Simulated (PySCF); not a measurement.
```csv
atom,x (Å),y (Å),z (Å)
C,-2.4163,-0.3693,0.4253
C,-2.3241,0.7666,-0.4082
C,-1.0031,0.9801,-0.6643
N,-0.2812,0.0129,-0.0133
C,1.0871,-0.1163,-0.0380
N,1.9525,0.4101,0.7741
C,3.1328,-0.0447,0.2851
N,3.0031,-0.8023,-0.7605
O,1.6718,-0.8637,-0.9909
C,-1.1489,-0.8144,0.6523
H,-3.3164,-0.8045,0.8107
H,-3.1410,1.3554,-0.7742
H,-0.5109,1.7330,-1.2465
H,4.0795,0.1979,0.7197
H,-0.7849,-1.6409,1.2289
```

Geometry: GFN2-xTB.

Level of theory: PBE0/pcSseg-1, SCF density, in a acetone solvent model, non-relativistic in PySCF 2.14.0.

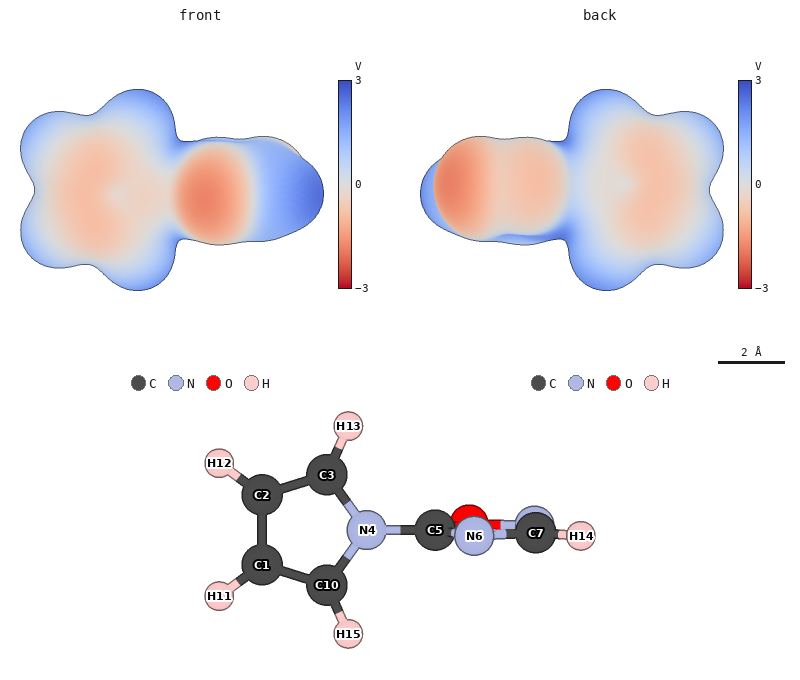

C6H5N3O. The electrostatic potential painted on the density surface at 0.004 e/bohr³, seen from the front and from behind; the colour scale runs from red (negative) to blue (positive). The bare structure is drawn below in the same view.

**Where is the surface potential most negative and most positive?**

The most negative region (about −1.8 V, or −42 kcal/mol for a unit charge) lies over N6 and N8, the most positive (about +2.4 V, or +55 kcal/mol for a unit charge) over H14.

**How polar is the molecule by this calculation?**

Its dipole moment is 0.84 D.

The PBE0/pcSseg-1 NMR shielding run behind this (15 atoms in its input) took 29 s of wall time on one thread of Arm Neoverse V2, with a peak memory of 0.94 GiB. The host was shared with other jobs, which can slow a run.
